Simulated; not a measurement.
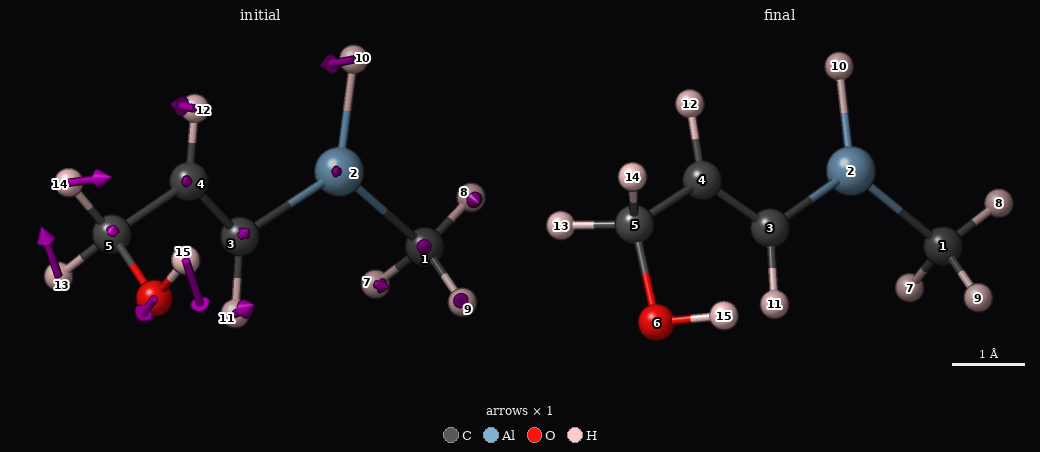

The structure of C4H9AlO before (left) and after (right) a relaxation, at one scale. The purple arrows give the displacements, at their true length.

The picture is a ball-and-stick view, seen from a free direction.

The run prepares the start of a later molecular dynamics calculation, from a guessed geometry.

Level of theory: RKS PBE0/STO-3G.

Input
```yaml
crystal:
  periodic: [false, false, false]
  atoms:
    - { symbol: C, position_ang: [0.7711, -3.2702, -0.0613] }
    - { symbol: Al, position_ang: [1.0652, -1.3176, -0.5118] }
    - { symbol: C, position_ang: [-0.2999, 0.0595, -0.0523] }
    - { symbol: C, position_ang: [0.0079, 1.3612, -0.321] }
    - { symbol: C, position_ang: [-1.0868, 2.3843, 0.0208] }
    - { symbol: O, position_ang: [-1.262, 2.47, 1.4268] }
    - { symbol: H, position_ang: [-0.1752, -3.5572, -0.5829] }
    - { symbol: H, position_ang: [1.6177, -3.8263, -0.4188] }
    - { symbol: H, position_ang: [0.6011, -3.3182, 1.0657] }
    - { symbol: H, position_ang: [2.4265, -0.8917, -1.2185] }
    - { symbol: H, position_ang: [-1.1867, -0.2667, 0.4792] }
    - { symbol: H, position_ang: [0.8634, 1.6717, -0.804] }
    - { symbol: H, position_ang: [-2.1079, 2.1604, -0.4524] }
    - { symbol: H, position_ang: [-0.7957, 3.3945, -0.3377] }
    - { symbol: H, position_ang: [-0.4606, 2.8956, 1.7975] }
basis:
  gaussian: { orbitals: STO-3G }
hamiltonian:
  xc: pbe0
relax:
  f_tol: 0.02
  max_steps: 40
output:
  orbitals: {}
```

Launched with:
```bash
dft run input.yaml --threads 1 --pin off --max-ram 2048MiB --backend cpu --events-out ev --progress --plain --runs-dir out
```

**Summarise the run.**

Over 23 accepted moves (25 points after the start) the energy falls by 1.101 eV. The largest force component goes from 5.1 to 0.011 eV/Å. The line search rejected the trial steps at points 3, 15 of the run, counted from 0. The largest move after the best rigid fit is that of H15, 1.12 Å. Largest moves by element: H 1.12 Å, O 0.61 Å, C 0.23 Å, Al 0.15 Å. Some distances before and after: C1–Al2 2.025 → 1.907 Å, Al2–C3 1.993 → 1.894 Å, Al2–H10 1.592 → 1.499 Å, C4–H12 1.030 → 1.100 Å. Bond angles that change, for instance: C4–C3–H11 124.6° → 114.5°, C3–C4–C5 115.5° → 124.9°, H8–C1–H9 115.1° → 107.3°. Among other motions, groups turn about C4–C5 by about 55°.

Limits of the set-up: STO-3G is a minimal basis, so the numbers are rough.

Timing: the PBE0/STO-3G relaxation behind this (15 atoms in its input) took 76 s of wall time on one thread of Arm Neoverse V2, with a peak memory of 0.13 GiB. The host was shared, so the time is rough. The program was a development build.
